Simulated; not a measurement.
# Molecular dynamics of CH10N2Si2 (part 1 of 3)

- system: CH10N2Si2
- method: RKS PBE-D4/def2-SVP

It belongs to a series of runs on one base structure; here: dynamics from the highest image of the converged band.

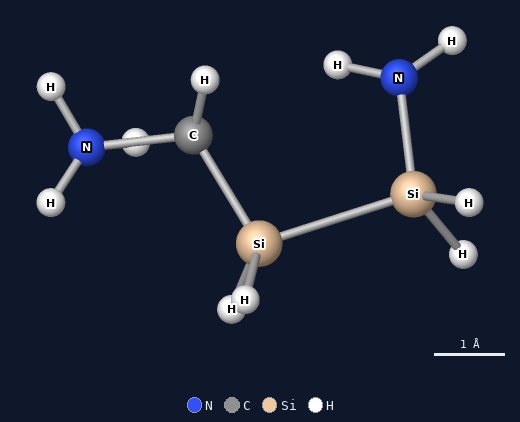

*The structure as given in the input (ball-and-stick view, seen at a tilt).*

Input:
```yaml
crystal:
  periodic: [false, false, false]
  atoms:
    - { symbol: "N", position_ang: [-1.229622, 1.923045, 1.28162] }
    - { symbol: C, position_ang: [-0.346088, 1.057998, 0.292927] }
    - { symbol: Si, position_ang: [0.4063, -0.465513, 1.023829] }
    - { symbol: Si, position_ang: [1.008515, -1.711055, -0.890454] }
    - { symbol: "N", position_ang: [0.34938, -0.731467, -2.183928] }
    - { symbol: H, position_ang: [-0.992673, 1.967415, 2.289412] }
    - { symbol: H, position_ang: [-1.443061, 2.850427, 0.900265] }
    - { symbol: H, position_ang: [0.309694, 1.703023, -0.319756] }
    - { symbol: H, position_ang: [-1.749624, 1.124268, 0.664402] }
    - { symbol: H, position_ang: [-0.660324, -1.182889, 1.83028] }
    - { symbol: H, position_ang: [1.568468, -0.313826, 2.001001] }
    - { symbol: H, position_ang: [2.503172, -1.8586, -1.050926] }
    - { symbol: H, position_ang: [0.481623, -3.132692, -0.785088] }
    - { symbol: H, position_ang: [0.238973, -1.105046, -3.129592] }
    - { symbol: H, position_ang: [-0.466733, -0.175888, -1.894792] }
basis:
  gaussian: { orbitals: def2-SVP }
hamiltonian:
  xc: pbe
  dispersion: d4
md:
  timestep: 0.5
  n_steps: 200
  ensemble: nve
  temperature: 300.0
  initial_velocities: maxwell_boltzmann
  seed: 9734
```

Launch command:
```bash
dft run input.yaml --threads 2 --pin off --max-ram 3072MiB --backend cpu --events-out ev --progress --plain --runs-dir out
```

Log:
```
Engine: dft, x86_64-unknown-linux-gnu
Functional definition: PBE
  parameter kappa = 0.804
  parameter beta = 0.06672455060314922
  exchange = pbe_x(kappa = kappa, mu = beta*pi^2/3)
  correlation = pbe_c(beta = beta)
1474 factors; their error is unknown
mean field evaluation 1: about -19896.4425 eV, gradient 8.0e1 eV
mean field evaluation 2: about -19832.6010 eV, gradient 1.6e2 eV
mean field evaluation 4: about -19910.0270 eV, gradient 2.0e1 eV
mean field evaluation 8: about -19910.8318 eV, gradient 1.4e-1 eV
mean field evaluation 16: about -19910.7237 eV, gradient 3.1e-3 eV
mean field -19910.72366993 eV, -731.7055988966 hartree, gradient 6.0e-5 eV, S^2 0.000000; 0 other end points of the search recorded, 0 dependent functions left out
the calculation of the forces begins
reference -19910.72371567 eV, -731.7056005777 hartree; 29, 29 occupied and 99, 99 virtual orbitals, 1474 factors
md step     0: t =     0.00 fs  T =   300.0 K  F+E_penalty+E_count = -19911.06025829 eV  E_kin = 0.504114 eV  conserved = -19910.55614430 eV  (29 SCF iters)
these checks for a lower state are left out or cut short: starts, cluster_reference, orbital_swaps, neighbouring_geometries, increment
1474 factors; their error is unknown
mean field -19910.70443258 eV, -731.7048919372 hartree, gradient 2.4e-5 eV, S^2 0.000000; 0 other end points of the search recorded, 0 dependent functions left out
the calculation of the forces begins
reference -19910.70447832 eV, -731.7048936182 hartree; 29, 29 occupied and 99, 99 virtual orbitals, 1474 factors
md step     1: t =     0.50 fs  T =   289.0 K  F+E_penalty+E_count = -19911.04131473 eV  E_kin = 0.485576 eV  conserved = -19910.55573867 eV  (31 SCF iters, 3 dispersion substeps)
[... from here on the SCF iterations and repeated set-up lines of each step are left out, up to the last step ...]
md step     2: t =     1.00 fs  T =   259.4 K  F+E_penalty+E_count = -19910.99056364 eV  E_kin = 0.435814 eV  conserved = -19910.55474964 eV  (31 SCF iters, 3 dispersion substeps)
md step     3: t =     1.50 fs  T =   220.1 K  F+E_penalty+E_count = -19910.92338228 eV  E_kin = 0.369882 eV  conserved = -19910.55350065 eV  (31 SCF iters, 3 dispersion substeps)
md step     4: t =     2.00 fs  T =   182.6 K  F+E_penalty+E_count = -19910.85919766 eV  E_kin = 0.306774 eV  conserved = -19910.55242383 eV  (32 SCF iters, 3 dispersion substeps)
md step     5: t =     2.50 fs  T =   156.4 K  F+E_penalty+E_count = -19910.81474080 eV  E_kin = 0.262839 eV  conserved = -19910.55190196 eV  (32 SCF iters, 3 dispersion substeps)
md step     6: t =     3.00 fs  T =   146.5 K  F+E_penalty+E_count = -19910.79819405 eV  E_kin = 0.246126 eV  conserved = -19910.55206774 eV  (32 SCF iters, 3 dispersion substeps)
md step     7: t =     3.50 fs  T =   151.4 K  F+E_penalty+E_count = -19910.80712784 eV  E_kin = 0.254385 eV  conserved = -19910.55274266 eV  (32 SCF iters, 3 dispersion substeps)
md step     8: t =     4.00 fs  T =   165.2 K  F+E_penalty+E_count = -19910.83111666 eV  E_kin = 0.277539 eV  conserved = -19910.55357766 eV  (32 SCF iters, 3 dispersion substeps)
md step     9: t =     4.50 fs  T =   180.2 K  F+E_penalty+E_count = -19910.85704129 eV  E_kin = 0.302786 eV  conserved = -19910.55425524 eV  (32 SCF iters, 3 dispersion substeps)
md step    10: t =     5.00 fs  T =   190.1 K  F+E_penalty+E_count = -19910.87410964 eV  E_kin = 0.319520 eV  conserved = -19910.55458949 eV  (32 SCF iters, 3 dispersion substeps)
md step    11: t =     5.50 fs  T =   191.9 K  F+E_penalty+E_count = -19910.87697498 eV  E_kin = 0.322460 eV  conserved = -19910.55451455 eV  (32 SCF iters, 3 dispersion substeps)
md step    12: t =     6.00 fs  T =   186.2 K  F+E_penalty+E_count = -19910.86689559 eV  E_kin = 0.312829 eV  conserved = -19910.55406687 eV  (31 SCF iters, 3 dispersion substeps)
md step    13: t =     6.50 fs  T =   177.1 K  F+E_penalty+E_count = -19910.85108916 eV  E_kin = 0.297674 eV  conserved = -19910.55341497 eV  (31 SCF iters, 3 dispersion substeps)
md step    14: t =     7.00 fs  T =   170.9 K  F+E_penalty+E_count = -19910.83995329 eV  E_kin = 0.287095 eV  conserved = -19910.55285857 eV  (31 SCF iters, 3 dispersion substeps)
md step    15: t =     7.50 fs  T =   172.4 K  F+E_penalty+E_count = -19910.84240614 eV  E_kin = 0.289725 eV  conserved = -19910.55268107 eV  (31 SCF iters, 3 dispersion substeps)
md step    16: t =     8.00 fs  T =   183.7 K  F+E_penalty+E_count = -19910.86159359 eV  E_kin = 0.308657 eV  conserved = -19910.55293616 eV  (31 SCF iters, 3 dispersion substeps)
md step    17: t =     8.50 fs  T =   202.7 K  F+E_penalty+E_count = -19910.89405770 eV  E_kin = 0.340662 eV  conserved = -19910.55339522 eV  (31 SCF iters, 3 dispersion substeps)
md step    18: t =     9.00 fs  T =   225.7 K  F+E_penalty+E_count = -19910.93300328 eV  E_kin = 0.379238 eV  conserved = -19910.55376528 eV  (32 SCF iters, 3 dispersion substeps)
md step    19: t =     9.50 fs  T =   249.1 K  F+E_penalty+E_count = -19910.97260101 eV  E_kin = 0.418661 eV  conserved = -19910.55393962 eV  (30 SCF iters, 3 dispersion substeps)
md step    20: t =    10.00 fs  T =   271.2 K  F+E_penalty+E_count = -19911.00980457 eV  E_kin = 0.455793 eV  conserved = -19910.55401154 eV  (31 SCF iters, 3 dispersion substeps)
md step    21: t =    10.50 fs  T =   291.1 K  F+E_penalty+E_count = -19911.04330896 eV  E_kin = 0.489208 eV  conserved = -19910.55410067 eV  (31 SCF iters, 3 dispersion substeps)
md step    22: t =    11.00 fs  T =   308.2 K  F+E_penalty+E_count = -19911.07205309 eV  E_kin = 0.517863 eV  conserved = -19910.55418982 eV  (31 SCF iters, 3 dispersion substeps)
md step    23: t =    11.50 fs  T =   322.2 K  F+E_penalty+E_count = -19911.09549114 eV  E_kin = 0.541349 eV  conserved = -19910.55414222 eV  (31 SCF iters, 3 dispersion substeps)
md step    24: t =    12.00 fs  T =   334.2 K  F+E_penalty+E_count = -19911.11545339 eV  E_kin = 0.561602 eV  conserved = -19910.55385104 eV  (31 SCF iters, 3 dispersion substeps)
md step    25: t =    12.50 fs  T =   347.6 K  F+E_penalty+E_count = -19911.13746838 eV  E_kin = 0.584078 eV  conserved = -19910.55339065 eV  (31 SCF iters, 3 dispersion substeps)
md step    26: t =    13.00 fs  T =   366.8 K  F+E_penalty+E_count = -19911.16941929 eV  E_kin = 0.616384 eV  conserved = -19910.55303509 eV  (31 SCF iters, 3 dispersion substeps)
md step    27: t =    13.50 fs  T =   395.3 K  F+E_penalty+E_count = -19911.21737652 eV  E_kin = 0.664283 eV  conserved = -19910.55309398 eV  (31 SCF iters, 3 dispersion substeps)
md step    28: t =    14.00 fs  T =   432.9 K  F+E_penalty+E_count = -19911.28105165 eV  E_kin = 0.727380 eV  conserved = -19910.55367143 eV  (31 SCF iters, 3 dispersion substeps)
md step    29: t =    14.50 fs  T =   474.7 K  F+E_penalty+E_count = -19911.35231476 eV  E_kin = 0.797752 eV  conserved = -19910.55456229 eV  (29 SCF iters, 3 dispersion substeps)
md step    30: t =    15.00 fs  T =   513.5 K  F+E_penalty+E_count = -19911.41826080 eV  E_kin = 0.862888 eV  conserved = -19910.55537283 eV  (29 SCF iters, 3 dispersion substeps)
md step    31: t =    15.50 fs  T =   542.3 K  F+E_penalty+E_count = -19911.46704998 eV  E_kin = 0.911287 eV  conserved = -19910.55576321 eV  (29 SCF iters, 3 dispersion substeps)
md step    32: t =    16.00 fs  T =   557.8 K  F+E_penalty+E_count = -19911.49296342 eV  E_kin = 0.937324 eV  conserved = -19910.55563944 eV  (29 SCF iters, 3 dispersion substeps)
md step    33: t =    16.50 fs  T =   560.9 K  F+E_penalty+E_count = -19911.49777369 eV  E_kin = 0.942574 eV  conserved = -19910.55519920 eV  (30 SCF iters, 3 dispersion substeps)
md step    34: t =    17.00 fs  T =   555.2 K  F+E_penalty+E_count = -19911.48776507 eV  E_kin = 0.932972 eV  conserved = -19910.55479353 eV  (30 SCF iters, 3 dispersion substeps)
md step    35: t =    17.50 fs  T =   543.9 K  F+E_penalty+E_count = -19911.46857644 eV  E_kin = 0.913924 eV  conserved = -19910.55465203 eV  (31 SCF iters, 3 dispersion substeps)
md step    36: t =    18.00 fs  T =   527.9 K  F+E_penalty+E_count = -19911.44185967 eV  E_kin = 0.887153 eV  conserved = -19910.55470713 eV  (31 SCF iters, 3 dispersion substeps)
md step    37: t =    18.50 fs  T =   506.8 K  F+E_penalty+E_count = -19911.40626875 eV  E_kin = 0.851573 eV  conserved = -19910.55469577 eV  (31 SCF iters, 3 dispersion substeps)
md step    38: t =    19.00 fs  T =   480.2 K  F+E_penalty+E_count = -19911.36132936 eV  E_kin = 0.806903 eV  conserved = -19910.55442629 eV  (30 SCF iters, 3 dispersion substeps)
md step    39: t =    19.50 fs  T =   450.2 K  F+E_penalty+E_count = -19911.31037292 eV  E_kin = 0.756437 eV  conserved = -19910.55393556 eV  (31 SCF iters, 3 dispersion substeps)
md step    40: t =    20.00 fs  T =   420.6 K  F+E_penalty+E_count = -19911.26017139 eV  E_kin = 0.706738 eV  conserved = -19910.55343338 eV  (31 SCF iters, 3 dispersion substeps)
md step    41: t =    20.50 fs  T =   395.6 K  F+E_penalty+E_count = -19911.21793575 eV  E_kin = 0.664794 eV  conserved = -19910.55314210 eV  (31 SCF iters, 3 dispersion substeps)
md step    42: t =    21.00 fs  T =   377.8 K  F+E_penalty+E_count = -19911.18799423 eV  E_kin = 0.634827 eV  conserved = -19910.55316749 eV  (30 SCF iters, 3 dispersion substeps)
md step    43: t =    21.50 fs  T =   367.0 K  F+E_penalty+E_count = -19911.17013806 eV  E_kin = 0.616680 eV  conserved = -19910.55345827 eV  (31 SCF iters, 3 dispersion substeps)
md step    44: t =    22.00 fs  T =   360.9 K  F+E_penalty+E_count = -19911.16031797 eV  E_kin = 0.606472 eV  conserved = -19910.55384641 eV  (31 SCF iters, 3 dispersion substeps)
md step    45: t =    22.50 fs  T =   356.5 K  F+E_penalty+E_count = -19911.15312788 eV  E_kin = 0.598996 eV  conserved = -19910.55413192 eV  (31 SCF iters, 3 dispersion substeps)
md step    46: t =    23.00 fs  T =   351.5 K  F+E_penalty+E_count = -19911.14477492 eV  E_kin = 0.590591 eV  conserved = -19910.55418384 eV  (31 SCF iters, 3 dispersion substeps)
md step    47: t =    23.50 fs  T =   345.7 K  F+E_penalty+E_count = -19911.13498734 eV  E_kin = 0.580968 eV  conserved = -19910.55401926 eV  (31 SCF iters, 3 dispersion substeps)
md step    48: t =    24.00 fs  T =   340.9 K  F+E_penalty+E_count = -19911.12667231 eV  E_kin = 0.572864 eV  conserved = -19910.55380862 eV  (31 SCF iters, 3 dispersion substeps)
md step    49: t =    24.50 fs  T =   339.0 K  F+E_penalty+E_count = -19911.12336997 eV  E_kin = 0.569621 eV  conserved = -19910.55374862 eV  (31 SCF iters, 3 dispersion substeps)
md step    50: t =    25.00 fs  T =   340.7 K  F+E_penalty+E_count = -19911.12636894 eV  E_kin = 0.572478 eV  conserved = -19910.55389100 eV  (31 SCF iters, 3 dispersion substeps)
md step    51: t =    25.50 fs  T =   345.0 K  F+E_penalty+E_count = -19911.13389951 eV  E_kin = 0.579793 eV  conserved = -19910.55410666 eV  (31 SCF iters, 3 dispersion substeps)
md step    52: t =    26.00 fs  T =   350.3 K  F+E_penalty+E_count = -19911.14285385 eV  E_kin = 0.588604 eV  conserved = -19910.55424969 eV  (31 SCF iters, 3 dispersion substeps)
md step    53: t =    26.50 fs  T =   355.0 K  F+E_penalty+E_count = -19911.15080669 eV  E_kin = 0.596490 eV  conserved = -19910.55431660 eV  (31 SCF iters, 3 dispersion substeps)
md step    54: t =    27.00 fs  T =   358.1 K  F+E_penalty+E_count = -19911.15618350 eV  E_kin = 0.601787 eV  conserved = -19910.55439611 eV  (31 SCF iters, 3 dispersion substeps)
md step    55: t =    27.50 fs  T =   358.7 K  F+E_penalty+E_count = -19911.15719344 eV  E_kin = 0.602687 eV  conserved = -19910.55450683 eV  (31 SCF iters, 3 dispersion substeps)
md step    56: t =    28.00 fs  T =   355.4 K  F+E_penalty+E_count = -19911.15173187 eV  E_kin = 0.597187 eV  conserved = -19910.55454443 eV  (31 SCF iters, 3 dispersion substeps)
md step    57: t =    28.50 fs  T =   347.9 K  F+E_penalty+E_count = -19911.13894523 eV  E_kin = 0.584549 eV  conserved = -19910.55439628 eV  (31 SCF iters, 3 dispersion substeps)
md step    58: t =    29.00 fs  T =   337.3 K  F+E_penalty+E_count = -19911.12089885 eV  E_kin = 0.566842 eV  conserved = -19910.55405680 eV  (31 SCF iters, 3 dispersion substeps)
md step    59: t =    29.50 fs  T =   326.8 K  F+E_penalty+E_count = -19911.10269587 eV  E_kin = 0.549070 eV  conserved = -19910.55362596 eV  (31 SCF iters, 3 dispersion substeps)
md step    60: t =    30.00 fs  T =   320.0 K  F+E_penalty+E_count = -19911.09098603 eV  E_kin = 0.537751 eV  conserved = -19910.55323545 eV  (31 SCF iters, 3 dispersion substeps)
md step    61: t =    30.50 fs  T =   320.7 K  F+E_penalty+E_count = -19911.09190210 eV  E_kin = 0.538907 eV  conserved = -19910.55299492 eV  (31 SCF iters, 3 dispersion substeps)
md step    62: t =    31.00 fs  T =   331.0 K  F+E_penalty+E_count = -19911.10925542 eV  E_kin = 0.556271 eV  conserved = -19910.55298465 eV  (31 SCF iters, 3 dispersion substeps)
md step    63: t =    31.50 fs  T =   351.1 K  F+E_penalty+E_count = -19911.14321946 eV  E_kin = 0.589974 eV  conserved = -19910.55324527 eV  (31 SCF iters, 3 dispersion substeps)
md step    64: t =    32.00 fs  T =   378.5 K  F+E_penalty+E_count = -19911.18972767 eV  E_kin = 0.635989 eV  conserved = -19910.55373913 eV  (31 SCF iters, 3 dispersion substeps)
md step    65: t =    32.50 fs  T =   408.7 K  F+E_penalty+E_count = -19911.24109769 eV  E_kin = 0.686757 eV  conserved = -19910.55434085 eV  (29 SCF iters, 3 dispersion substeps)
md step    66: t =    33.00 fs  T =   436.3 K  F+E_penalty+E_count = -19911.28804158 eV  E_kin = 0.733173 eV  conserved = -19910.55486867 eV  (30 SCF iters, 3 dispersion substeps)
md step    67: t =    33.50 fs  T =   456.7 K  F+E_penalty+E_count = -19911.32250080 eV  E_kin = 0.767347 eV  conserved = -19910.55515346 eV  (30 SCF iters, 3 dispersion substeps)
md step    68: t =    34.00 fs  T =   467.3 K  F+E_penalty+E_count = -19911.34030225 eV  E_kin = 0.785216 eV  conserved = -19910.55508585 eV  (30 SCF iters, 3 dispersion substeps)
md step    69: t =    34.50 fs  T =   469.0 K  F+E_penalty+E_count = -19911.34280330 eV  E_kin = 0.788141 eV  conserved = -19910.55466212 eV  (30 SCF iters, 3 dispersion substeps)
md step    70: t =    35.00 fs  T =   465.9 K  F+E_penalty+E_count = -19911.33683494 eV  E_kin = 0.782814 eV  conserved = -19910.55402080 eV  (30 SCF iters, 3 dispersion substeps)
md step    71: t =    35.50 fs  T =   463.6 K  F+E_penalty+E_count = -19911.33245566 eV  E_kin = 0.779028 eV  conserved = -19910.55342809 eV  (31 SCF iters, 3 dispersion substeps)
md step    72: t =    36.00 fs  T =   467.6 K  F+E_penalty+E_count = -19911.33883372 eV  E_kin = 0.785667 eV  conserved = -19910.55316651 eV  (31 SCF iters, 3 dispersion substeps)
md step    73: t =    36.50 fs  T =   480.0 K  F+E_penalty+E_count = -19911.36000355 eV  E_kin = 0.806644 eV  conserved = -19910.55335991 eV  (31 SCF iters, 3 dispersion substeps)
md step    74: t =    37.00 fs  T =   499.4 K  F+E_penalty+E_count = -19911.39302311 eV  E_kin = 0.839140 eV  conserved = -19910.55388352 eV  (31 SCF iters, 3 dispersion substeps)
md step    75: t =    37.50 fs  T =   520.9 K  F+E_penalty+E_count = -19911.42979818 eV  E_kin = 0.875344 eV  conserved = -19910.55445456 eV  (31 SCF iters, 3 dispersion substeps)
md step    76: t =    38.00 fs  T =   539.4 K  F+E_penalty+E_count = -19911.46124254 eV  E_kin = 0.906405 eV  conserved = -19910.55483710 eV  (31 SCF iters, 3 dispersion substeps)
md step    77: t =    38.50 fs  T =   551.0 K  F+E_penalty+E_count = -19911.48083606 eV  E_kin = 0.925856 eV  conserved = -19910.55497972 eV  (31 SCF iters, 3 dispersion substeps)
md step    78: t =    39.00 fs  T =   553.8 K  F+E_penalty+E_count = -19911.48557697 eV  E_kin = 0.930603 eV  conserved = -19910.55497353 eV  (31 SCF iters, 3 dispersion substeps)
md step    79: t =    39.50 fs  T =   547.4 K  F+E_penalty+E_count = -19911.47483234 eV  E_kin = 0.919923 eV  conserved = -19910.55490895 eV  (31 SCF iters, 3 dispersion substeps)
md step    80: t =    40.00 fs  T =   532.2 K  F+E_penalty+E_count = -19911.44910669 eV  E_kin = 0.894319 eV  conserved = -19910.55478734 eV  (31 SCF iters, 3 dispersion substeps)
md step    81: t =    40.50 fs  T =   509.1 K  F+E_penalty+E_count = -19911.41000041 eV  E_kin = 0.855440 eV  conserved = -19910.55456069 eV  (31 SCF iters, 3 dispersion substeps)
md step    82: t =    41.00 fs  T =   480.0 K  F+E_penalty+E_count = -19911.36084747 eV  E_kin = 0.806624 eV  conserved = -19910.55422297 eV  (31 SCF iters, 3 dispersion substeps)
md step    83: t =    41.50 fs  T =   448.1 K  F+E_penalty+E_count = -19911.30677887 eV  E_kin = 0.752937 eV  conserved = -19910.55384143 eV  (30 SCF iters, 3 dispersion substeps)
md step    84: t =    42.00 fs  T =   416.7 K  F+E_penalty+E_count = -19911.25368961 eV  E_kin = 0.700165 eV  conserved = -19910.55352506 eV  (30 SCF iters, 3 dispersion substeps)
md step    85: t =    42.50 fs  T =   388.7 K  F+E_penalty+E_count = -19911.20655714 eV  E_kin = 0.653186 eV  conserved = -19910.55337148 eV  (30 SCF iters, 3 dispersion substeps)
md step    86: t =    43.00 fs  T =   365.7 K  F+E_penalty+E_count = -19911.16792282 eV  E_kin = 0.614497 eV  conserved = -19910.55342536 eV  (30 SCF iters, 3 dispersion substeps)
md step    87: t =    43.50 fs  T =   347.2 K  F+E_penalty+E_count = -19911.13716689 eV  E_kin = 0.583504 eV  conserved = -19910.55366296 eV  (30 SCF iters, 3 dispersion substeps)
md step    88: t =    44.00 fs  T =   331.4 K  F+E_penalty+E_count = -19911.11088174 eV  E_kin = 0.556893 eV  conserved = -19910.55398900 eV  (31 SCF iters, 3 dispersion substeps)
md step    89: t =    44.50 fs  T =   315.5 K  F+E_penalty+E_count = -19911.08441386 eV  E_kin = 0.530171 eV  conserved = -19910.55424246 eV  (31 SCF iters, 3 dispersion substeps)
md step    90: t =    45.00 fs  T =   297.6 K  F+E_penalty+E_count = -19911.05437250 eV  E_kin = 0.500129 eV  conserved = -19910.55424395 eV  (31 SCF iters, 3 dispersion substeps)
md step    91: t =    45.50 fs  T =   278.2 K  F+E_penalty+E_count = -19911.02133915 eV  E_kin = 0.467454 eV  conserved = -19910.55388495 eV  (31 SCF iters, 3 dispersion substeps)
md step    92: t =    46.00 fs  T =   260.7 K  F+E_penalty+E_count = -19910.99138793 eV  E_kin = 0.438157 eV  conserved = -19910.55323087 eV  (30 SCF iters, 3 dispersion substeps)
md step    93: t =    46.50 fs  T =   251.4 K  F+E_penalty+E_count = -19910.97493758 eV  E_kin = 0.422389 eV  conserved = -19910.55254842 eV  (31 SCF iters, 3 dispersion substeps)
md step    94: t =    47.00 fs  T =   256.2 K  F+E_penalty+E_count = -19910.98263559 eV  E_kin = 0.430448 eV  conserved = -19910.55218785 eV  (31 SCF iters, 3 dispersion substeps)
md step    95: t =    47.50 fs  T =   278.3 K  F+E_penalty+E_count = -19911.02006540 eV  E_kin = 0.467689 eV  conserved = -19910.55237631 eV  (31 SCF iters, 3 dispersion substeps)
md step    96: t =    48.00 fs  T =   316.1 K  F+E_penalty+E_count = -19911.08431951 eV  E_kin = 0.531242 eV  conserved = -19910.55307775 eV  (31 SCF iters, 3 dispersion substeps)
md step    97: t =    48.50 fs  T =   363.3 K  F+E_penalty+E_count = -19911.16448345 eV  E_kin = 0.610457 eV  conserved = -19910.55402671 eV  (31 SCF iters, 3 dispersion substeps)
md step    98: t =    49.00 fs  T =   411.1 K  F+E_penalty+E_count = -19911.24562146 eV  E_kin = 0.690742 eV  conserved = -19910.55487942 eV  (31 SCF iters, 3 dispersion substeps)
md step    99: t =    49.50 fs  T =   451.5 K  F+E_penalty+E_count = -19911.31408531 eV  E_kin = 0.758718 eV  conserved = -19910.55536743 eV  (31 SCF iters, 3 dispersion substeps)
md step   100: t =    50.00 fs  T =   479.9 K  F+E_penalty+E_count = -19911.36176758 eV  E_kin = 0.806377 eV  conserved = -19910.55539030 eV  (31 SCF iters, 3 dispersion substeps)
md step   101: t =    50.50 fs  T =   495.6 K  F+E_penalty+E_count = -19911.38779505 eV  E_kin = 0.832769 eV  conserved = -19910.55502587 eV  (31 SCF iters, 3 dispersion substeps)
```

Timing: the PBE-D4/def2-SVP dynamics run behind this (15 atoms in its input) took 6.8 min of wall time on 2 threads of AMD EPYC 7R43 (Zen 3), with a peak memory of 0.19 GiB. The host was shared, and the program was a development build.
